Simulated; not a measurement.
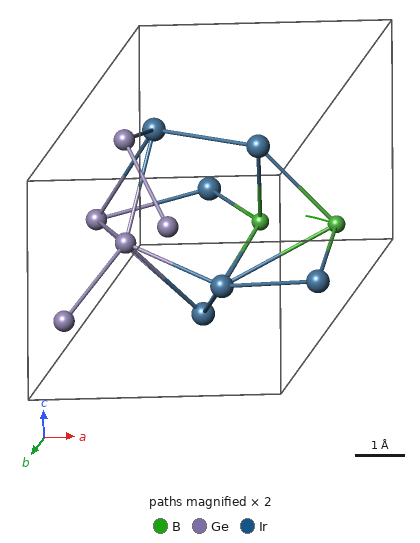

First-principles dynamics of an amorphous cell of composition Ge$_{5}$B$_{2}$Ir$_{6}$ (13 atoms in the cell), 20 fs long. Lines trace each atom's path, in the colour of its element; spheres stand at the starting positions. The excursions are magnified 2 times. Seen from a free direction in the simulation cell.

Theory: DFT, PAW plane waves, PBE. Run with plane-wave cutoff 420 eV; k-point mesh 3 × 3 × 3; Gaussian smearing 0.1 eV; constant energy (NVE); velocities drawn for 600 K; time step 0.5 fs.

Input
```yaml
crystal:
  lattice:
    - [5.396741, 0.545753, 0.406758]
    - [-1.752552, 5.981588, 0.400722]
    - [0.489839, -0.164905, 5.505379]
  atoms:
    - { symbol: B, position: [0.969645, 0.431085, 0.373045] }
    - { symbol: Ge, position: [0.167348, 0.129533, 0.169587] }
    - { symbol: Ge, position: [0.00798, 0.154431, 0.588807] }
    - { symbol: Ge, position: [0.258475, 0.966166, 0.793165] }
    - { symbol: B, position: [0.763183, 0.643773, 0.541141] }
    - { symbol: Ge, position: [0.030688, 0.747007, 0.180596] }
    - { symbol: Ge, position: [0.254773, 0.700643, 0.498256] }
    - { symbol: Ir, position: [0.579675, 0.575036, 0.202592] }
    - { symbol: Ir, position: [0.284148, 0.509761, 0.879992] }
    - { symbol: Ir, position: [0.832031, 0.290012, 0.016263] }
    - { symbol: Ir, position: [0.596539, 0.286549, 0.636923] }
    - { symbol: Ir, position: [0.676579, 0.901011, 0.87619] }
    - { symbol: Ir, position: [0.680343, 0.968793, 0.352996] }
kpoints:
  mp_grid: { grid: [3, 3, 3] }
magnetization:
  spin_polarized: false
scf:
  occupations: { method: gaussian, width: 0.1 }
hamiltonian:
  pseudopotentials: { kind: paw }
  xc: pbe
basis:
  ecutwfc: 420
md:
  timestep: 0.5
  n_steps: 40
  ensemble: nve
  temperature: 600.0
  initial_velocities: maxwell_boltzmann
  seed: 755534
```

Launched with:
```bash
dft run input.yaml --threads 2 --pin off --max-ram 2560MiB --backend cpu --events-out ev --progress --plain --runs-dir out
```

Q: Describe the motion.

A: Root-mean-square distances from the starting positions over the second half, with the common drift of all atoms taken out: B 0.17 Å, Ge 0.07 Å, Ir 0.06 Å. The run lasts only 20 fs, too short to tell vibration from diffusion. Over the second half the temperature averages 1283 K (spread ±219 K). It is well above the start because potential energy is released as heat. The potential energy still changes at the end, so equilibrium isn't shown. The potential energy in the second half lies on average 81.6 meV per atom below the first frame.

Limits of the set-up: the k-point mesh may be coarse for a cell with partly filled bands; the periodic images lie only 5.4 Å apart, so the values are limited by the cell's size.

The run took of the order of 20 core-minutes on a shared host.
